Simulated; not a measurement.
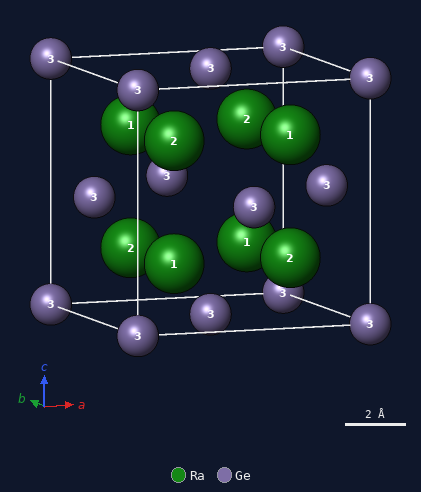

Figure 1. The structure (spheres-only view of the cell 4 times as large as that of the calculation, set on its symmetry axes, seen slightly off an axis; atoms are numbered from 1 in the order of the input).

**Ra2Ge: single-point calculation**

The run: single-point calculation of Ra2Ge (Fm-3m, 3 atoms in the cell). Method and program: DFT, PBE, plane waves, PAW, no spin polarisation.

The structure was built on a prototype by a generator; it need not be a known phase. Figures and captions count atoms from 1; the log counts them from 0 in places.

Input file:
```yaml
crystal:
  lattice:
    - [0.0, 4.1370218704, 4.1370218704]
    - [4.1370218704, 0.0, 4.1370218704]
    - [4.1370218704, 4.1370218704, 0.0]
  atoms:
    - { symbol: Ra, position: [0.25, 0.25, 0.25] }
    - { symbol: Ra, position: [0.75, 0.75, 0.75] }
    - { symbol: Ge, position: [0.0, 0.0, 0.0] }
basis:
  ecutwfc: 600
  ecutrho_ratio: 5
kpoints:
  mp_grid: { grid: [8, 8, 8], shift: [0.5, 0.5, 0.5] }
hamiltonian:
  xc: pbe
scf:
  occupations: { method: tetrahedron_uncorrected }
  lower_state_search: "off"
output:
  forces: true
  stress: true
  write_density: true
  write_potential: true
  elf: true
  volumetric_format: npy
```

Run on 2 threads of AMD EPYC (Zen 3), 64 GiB of memory available, shared host.

Launch command:
```bash
dft run input.yaml --threads 2 --pin off --max-ram 3072MiB --backend cpu --events-out ev --progress --plain --runs-dir out
```

Output:
```
Warning: crystal.symmetry: narrowed to the stabiliser of the k-point mesh — unitary ops 48 → 12; excluded 36 operations that carry a point of the 8×8×8 mesh (shift [0.5, 0.5, 0.5]) off the mesh (the run samples exactly the mesh kpoints.mp_grid names, as under crystal.symmetry.detect: false, and its converged state has the mesh's symmetry, not the crystal's; ε∞, the Born charges and the force constants of a linear response (`dielectric:` by the response, `phonons.method: dfpt`) are averaged over those of the crystal's operations that the state keeps within a tolerance, where `mesh_tensors`, `unaveraged_element` or `gamma_mean_max_change_ev_ang2` stands beside them; a row that `dielectric.field_direction` solves alone is averaged likewise, with nothing beside; a Γ-centred mesh of equal divisions is mapped onto itself by every operation and keeps the whole group, as does a half-shifted one under kpoints.further_shifts: images)
Engine: dft, x86_64-unknown-linux-gnu
Pseudopotentials: kind: paw
Pseudopotential: Ra, paw, valence charge 20, recommended cutoff 540 eV (normal), Ra.paw
Pseudopotential: Ge, paw, valence charge 14, recommended cutoff 420 eV (normal), Ge.paw
Functional definition: PBE
  parameter kappa = 0.804
  parameter beta = 0.06672455060314922
  exchange = pbe_x(kappa = kappa, mu = beta*pi^2/3)
  correlation = pbe_c(beta = beta)
Crystal: 3 atoms, lattice volume = 141.610 Å³
Basis set: ecut = 600 eV, 4693 PW (Γ), exchange–correlation on 108×108×108 points (8 copies of the dense FFT grid, shifted against one another)
Bands: 33, of which v1, the nominal top of the filled ones, is band 27 counted from 1 (26 counted from 0)
Symmetry: 12 space group operations
k-points: 60 of 512
Non-local potential: Ra, projectors of the file, l = 0: 3, l = 1: 3, l = 2: 3, l = 3: 3
Non-local potential: Ge, projectors of the file, l = 0: 2, l = 1: 2, l = 2: 3, l = 3: 1
PAW form: soft (Blöchl's): semilocal exchange-correlation on the pseudo side does not see the compensation charge
PAW one-centre angular grid: Ra, 590 points (default); XC on 64 Gauss nodes
PAW one-centre angular grid: Ge, 590 points (default); XC on 64 Gauss nodes
Initial density: superposition of atomic densities (chi_scale 0.1, normalization cell, long waves kept (reshape's long-wave potential 0.00 eV rms))
Initial wavefunctions: pseudopotential atomic-orbital guess
Functional: x = pbe(κ = 0.804, μ = 0.2195149727645171), c = pbe(β = 0.06672455060314922)
SCF iter   1: F=—  HF=-35013.445442 eV  |F-HF|=—  |Δ(HF+E_count)|=         —  Δρ=3.89e-2  dr2=2.97e0  ethr=3.10e-3  ⟨swp⟩=8.9  Hψ=9743  notcnv=0
preconditioner: auto → Kerker (q_TF=auto, 2.323 Å⁻¹)  [metal: no gap  n_scr=26 (ndim 8)  ℏωp=14.0 eV  f_vac=0.008]
SCF iter   2: F=—  HF=-35012.591584 eV  |F-HF|=—  |Δ(HF+E_count)|=   8.54e-1  Δρ=1.73e-2  dr2=6.98e-1  ethr=3.10e-3  ⟨swp⟩=3.0  Hψ=3747  notcnv=0  defer=95
SCF iter   3: F=—  HF=-35012.384137 eV  |F-HF|=—  |Δ(HF+E_count)|=   2.07e-1  Δρ=9.75e-3  dr2=2.48e-1  ethr=1.29e-3  ⟨swp⟩=2.7  Hψ=3097  notcnv=0  defer=95
SCF iter   4: F=—  HF=-35012.334246 eV  |F-HF|=—  |Δ(HF+E_count)|=   4.99e-2  Δρ=3.82e-3  dr2=8.45e-2  ethr=4.59e-4  ⟨swp⟩=3.0  Hψ=3218  notcnv=0  defer=95
SCF iter   5: F=—  HF=-35012.323127 eV  |F-HF|=—  |Δ(HF+E_count)|=   1.11e-2  Δρ=1.49e-3  dr2=9.75e-3  ethr=1.57e-4  ⟨swp⟩=2.3  Hψ=2364  notcnv=0  defer=95
SCF iter   6: F=—  HF=-35012.323171 eV  |F-HF|=—  |Δ(HF+E_count)|=   4.33e-5  Δρ=6.14e-4  dr2=8.65e-4  ethr=1.81e-5  ⟨swp⟩=2.5  Hψ=3084  notcnv=0  defer=95
SCF iter   7: F=—  HF=-35012.323748 eV  |F-HF|=—  |Δ(HF+E_count)|=   5.77e-4  Δρ=1.77e-4  dr2=6.87e-5  ethr=1.60e-6  ⟨swp⟩=3.0  Hψ=2660  notcnv=0  defer=95
SCF iter   8: F=—  HF=-35012.323773 eV  |F-HF|=—  |Δ(HF+E_count)|=   2.49e-5  Δρ=3.70e-5  dr2=2.07e-6  ethr=1.27e-7  ⟨swp⟩=3.1  Hψ=3122  notcnv=0  defer=95
SCF iter   9: F=-35012.323777 eV  HF=-35012.323777 eV  |F-HF|=1.20e-7  |Δ(HF+E_count)|=   4.14e-6  Δρ=6.65e-6  dr2=6.22e-8  ethr=1.85e-10  ⟨swp⟩=13.2  Hψ=17033  notcnv=0
SCF 1 converged in 9 iterations: F = -35012.323777 eV  dr2 = 6.22e-8
  greatest PAW one-centre occupation: 0.998 electrons in one spin orbital (limit 2), on the Ge atom at site 2 (counted from 0), in its partial waves of l = 2
SCF converged after 9 iterations
Free energy (F): -35012.323777 eV
Harris-Foulkes:  -35012.323777 eV  (|F-HF|=1.20e-7)
Internal energy: -35012.323777 eV  (E = F + TS)
E sigma→0 (E₀):  -35012.323777 eV
Entropy (-TS):   -0.000000 eV (-0.000 meV/atom)
Fermi energy:    8.508967 eV
--- Per-component energies (eV) ---
  E_band       = -1347.442705
  E_kinetic    = 759.677557
  E_local      = -9111.436105  (includes V_loc(G=0)·N_el)
  E_nonlocal   = 1387.947440
  E_hartree    = 3612.397550
  E_xc         = -1271.297565
  E_vxc        = -452.781755  (∫ρ·V_xc dr)
  E_paw        = -24875.802223  (= ΣΔE_a)
  E_vpaw       = -1155.647637  (= ΣTr[D̂ρ^β])
  E_aug_tail   = 0.000494  (compensation charges beyond the density's cutoff)
  E_ewald      = -5513.810925
  E_smearing   = -0.000000  (= −TS)
  E_closure    = 0.000000  (closes the sum)
  Σ components = -35012.323777   (vs F -35012.323777, Δ=0.00e0)
--- Forces (eV/Å), atoms counted from 1 ---
  atom   1  Ra    -0.00045541    -0.00045541    -0.00045541
  atom   2  Ra     0.00045541     0.00045541     0.00045541
  atom   3  Ge    -0.00000000    -0.00000000    -0.00000000
  max |Σ_I F_I| component: 3.70e-17 eV/Å
--- Stress (GPa, compression-positive) ---
       -0.016971      -0.001682      -0.001682
       -0.001682      -0.016971      -0.001682
       -0.001682      -0.001682      -0.016971
  P = ⅓ Tr σ = -0.0170 GPa (-0.170 kbar)
--- Band table (eV; the first three rows and the last of 60) ---
  k-point 0: bands = ["-55.8969", "-55.8969", "-55.8964", "-55.8964", "-55.8886", "-55.8885", "-55.8885", "-55.8885", "-55.8884", "-55.8884", "-21.9096", "-21.8085", "-14.6934", "-14.6933", "-14.6933", "-14.6870", "-14.6870", "-3.9165", "-3.9143", "-3.9143", "-3.3737", "-3.3681", "-3.3681", "1.2811", "7.1313", "7.2550", "7.2550", "8.2164", "9.1759", "9.1759", "12.4336", "12.6465", "12.6465"]
  k-point 1: bands = ["-55.8969", "-55.8969", "-55.8964", "-55.8964", "-55.8886", "-55.8885", "-55.8885", "-55.8885", "-55.8884", "-55.8884", "-21.9043", "-21.8136", "-14.6934", "-14.6933", "-14.6932", "-14.6870", "-14.6870", "-3.9362", "-3.8816", "-3.8701", "-3.4539", "-3.4247", "-3.3561", "1.3844", "6.8873", "7.3360", "7.4141", "8.8827", "9.2902", "9.3594", "11.6907", "12.2930", "12.6403"]
  k-point 2: bands = ["-55.8968", "-55.8968", "-55.8965", "-55.8964", "-55.8886", "-55.8885", "-55.8885", "-55.8885", "-55.8884", "-55.8884", "-21.8921", "-21.8254", "-14.6933", "-14.6932", "-14.6929", "-14.6870", "-14.6870", "-3.9286", "-3.8233", "-3.7965", "-3.5793", "-3.5195", "-3.4004", "1.5731", "6.8400", "7.5619", "7.6618", "9.5874", "9.7285", "9.8944", "10.8546", "11.8009", "12.1966"]
  k-point 59: bands = ["-55.8967", "-55.8967", "-55.8966", "-55.8966", "-55.8885", "-55.8885", "-55.8885", "-55.8885", "-55.8885", "-55.8885", "-21.8613", "-21.8557", "-14.6932", "-14.6931", "-14.6928", "-14.6870", "-14.6870", "-3.9537", "-3.8229", "-3.7655", "-3.6169", "-3.5724", "-3.4472", "1.7843", "7.2148", "7.8146", "8.0004", "9.4086", "10.3339", "10.3801", "10.8457", "11.2047", "11.3594"]
```

File rho_z.tsv:
```
# z_ang	rho[e/angstrom^3]
# format = dft-planar-average/11
# lattice	0.000000000	4.137021870	4.137021870
# lattice	4.137021870	0.000000000	4.137021870
# lattice	4.137021870	4.137021870	0.000000000
# sites	3
# site	88	2.068510935	2.068510935	2.068510935
# site	88	6.205532806	6.205532806	6.205532806
# site	32	0.000000000	0.000000000	0.000000000
0.000000	7.252543e-1
0.108345	6.828461e-1
0.216690	5.782956e-1
0.325035	4.604434e-1
0.433380	3.693053e-1
0.541725	3.191880e-1
0.650070	3.048926e-1
0.758415	3.219884e-1
0.866760	3.764475e-1
0.975105	4.530430e-1
1.083450	5.041263e-1
1.191795	5.226645e-1
1.300141	5.603967e-1
1.408486	6.135681e-1
1.516831	6.091513e-1
1.625176	5.465978e-1
1.733521	4.984278e-1
1.841866	4.685274e-1
1.950211	4.047653e-1
2.058556	3.127261e-1
2.166901	2.374759e-1
2.275246	1.895310e-1
2.383591	1.546766e-1
2.491936	1.266904e-1
2.600281	1.055067e-1
2.708626	9.065855e-2
2.816971	8.185251e-2
2.925316	7.894882e-2
3.033661	8.185251e-2
3.142006	9.065855e-2
3.250351	1.055067e-1
3.358696	1.266904e-1
3.467041	1.546766e-1
3.575386	1.895310e-1
3.683732	2.374759e-1
3.792077	3.127261e-1
3.900422	4.047653e-1
4.008767	4.685274e-1
4.117112	4.984278e-1
4.225457	5.465978e-1
4.333802	6.091513e-1
4.442147	6.135681e-1
4.550492	5.603967e-1
4.658837	5.226645e-1
4.767182	5.041263e-1
4.875527	4.530430e-1
4.983872	3.764475e-1
5.092217	3.219884e-1
5.200562	3.048926e-1
5.308907	3.191880e-1
5.417252	3.693053e-1
5.525597	4.604434e-1
5.633942	5.782956e-1
5.742287	6.828461e-1
```

File v_z.tsv:
```
# z_ang	v_es[eV]	v_tot[eV]
# format = dft-planar-average/11
# xc	pbe
# density_cutoff_ev	3000
# datasets	Ra=:simpson_from_first_knot:soft	Ge=:simpson_from_first_knot:soft
# lattice	0.000000000	4.137021870	4.137021870
# lattice	4.137021870	0.000000000	4.137021870
# lattice	4.137021870	4.137021870	0.000000000
# sites	3
# site	88	2.068510935	2.068510935	2.068510935
# site	88	6.205532806	6.205532806	6.205532806
# site	32	0.000000000	0.000000000	0.000000000
0.000000	4.532533e0	-4.399046e0
0.108345	4.512925e0	-4.423019e0
0.216690	4.428583e0	-4.517887e0
0.325035	4.308973e0	-4.650155e0
0.433380	4.171633e0	-4.798365e0
0.541725	3.764895e0	-5.215489e0
0.650070	2.874249e0	-6.129491e0
0.758415	1.719808e0	-7.337832e0
0.866760	8.158819e-1	-8.332788e0
0.975105	5.292981e-1	-8.731337e0
1.083450	8.334698e-1	-8.531324e0
1.191795	1.422876e0	-8.016049e0
1.300141	1.979568e0	-7.484770e0
1.408486	2.325405e0	-7.098315e0
1.516831	2.400697e0	-6.906661e0
1.625176	2.212016e0	-6.902486e0
1.733521	1.840167e0	-7.013355e0
1.841866	1.491110e0	-7.048939e0
1.950211	1.488275e0	-6.707742e0
2.058556	2.111696e0	-5.735087e0
2.166901	3.353715e0	-4.161953e0
2.275246	4.825125e0	-2.385133e0
2.383591	6.003441e0	-9.139119e-1
2.491936	6.664984e0	2.590999e-2
2.600281	7.017430e0	6.126560e-1
2.708626	7.301722e0	1.067429e0
2.816971	7.489652e0	1.358016e0
2.925316	7.544591e0	1.446999e0
3.033661	7.489652e0	1.358016e0
3.142006	7.301722e0	1.067429e0
3.250351	7.017430e0	6.126560e-1
3.358696	6.664984e0	2.590999e-2
3.467041	6.003441e0	-9.139119e-1
3.575386	4.825125e0	-2.385133e0
3.683732	3.353715e0	-4.161953e0
3.792077	2.111696e0	-5.735087e0
3.900422	1.488275e0	-6.707742e0
4.008767	1.491110e0	-7.048939e0
4.117112	1.840167e0	-7.013355e0
4.225457	2.212016e0	-6.902486e0
4.333802	2.400697e0	-6.906661e0
4.442147	2.325405e0	-7.098315e0
4.550492	1.979568e0	-7.484770e0
4.658837	1.422876e0	-8.016049e0
4.767182	8.334698e-1	-8.531324e0
4.875527	5.292981e-1	-8.731337e0
4.983872	8.158819e-1	-8.332788e0
5.092217	1.719808e0	-7.337832e0
5.200562	2.874249e0	-6.129491e0
5.308907	3.764895e0	-5.215489e0
5.417252	4.171633e0	-4.798365e0
5.525597	4.308973e0	-4.650155e0
5.633942	4.428583e0	-4.517887e0
5.742287	4.512925e0	-4.423019e0
```

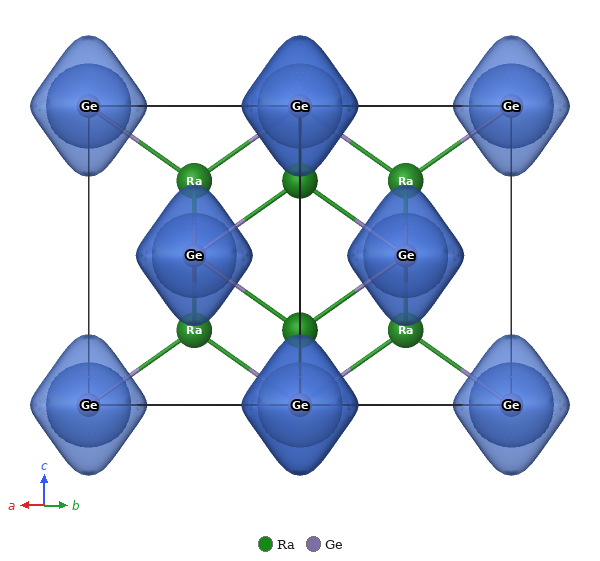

Figure 2. Isosurface of the electron localisation function at 0.6 (blue), seen along [110]. Only the valence region is drawn (cores and ρ < 0.01 e/Å³ removed). Sticks mark near contacts. The outline is the cell set on symmetry axes. Values along the shortest contacts: Ra–Ge (3.58 Å): the ELF peaks at about 0.65 in the valence shell of Ge, 1.3 Å from its nucleus, and drops to about 0.15 between the two atoms. Core electrons are frozen (PAW), so the fields are smoothed inside the atomic spheres.

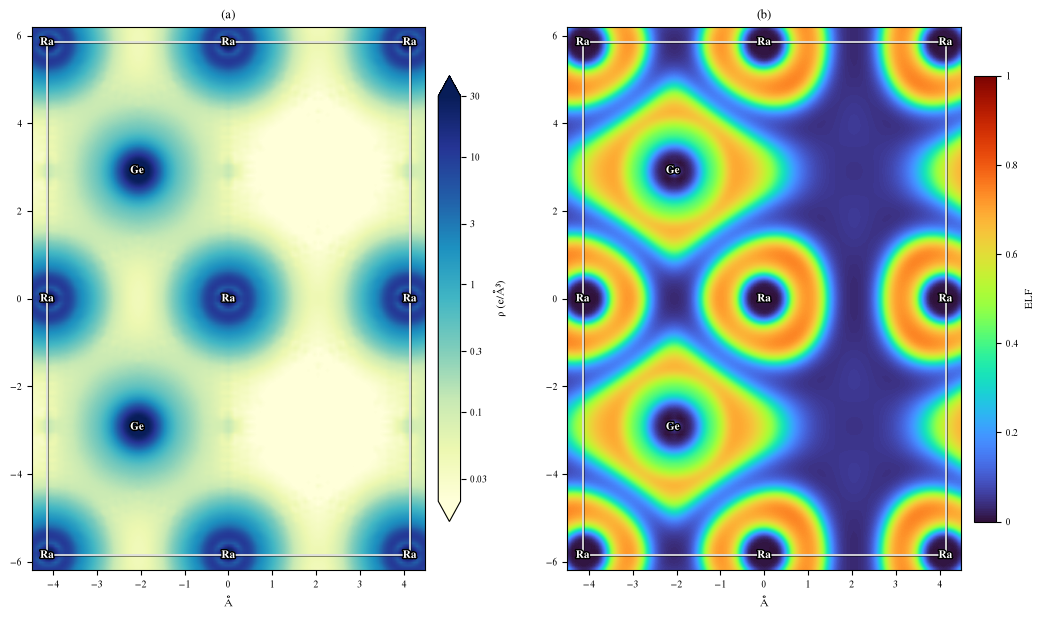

Figure 3. (a) valence charge density (pseudo); (b) ELF on the (110) plane of the conventional cell. Atoms in the plane: Ra and Ge. Ra–Ge (3.58 Å): ρ at the midpoint is about 0.12 e/Å³; the ELF peaks at about 0.65 in the valence shell of Ge, 1.3 Å from its nucleus, and drops to about 0.15 between the two atoms. Away from the nuclei the density in this plane falls to 0.005 e/Å³ at its lowest. The strong features right at Ra lie inside the PAW spheres (semicore, d or f shells) and say nothing about bonding.

Key numbers:

| quantity | value |
| --- | --- |
| outcome | converged |
| space group (tolerance 0.01 Å) | Fm-3m (225) |
| electrons treated | 54 |
| free energy | −35012.3238 eV |
| Fermi energy | 8.509 eV |
| pressure | −0.02 GPa |
| largest force (length of the vector) | 0.001 eV/Å |
| wall time | 13 s (CPU time 25 s) |
| peak memory | 0.96 GiB |

Remarks:

Settings chosen away from the usual ones: scf.lower_state_search = "off", kpoints.mp_grid.shift = [0.5, 0.5, 0.5], scf.occupations.width = null, scf.occupations.method = "tetrahedron_uncorrected". Warnings of the run: the k-point mesh lowers the symmetry that the run can use. Spin–orbit coupling is left out, which matters for Ra.
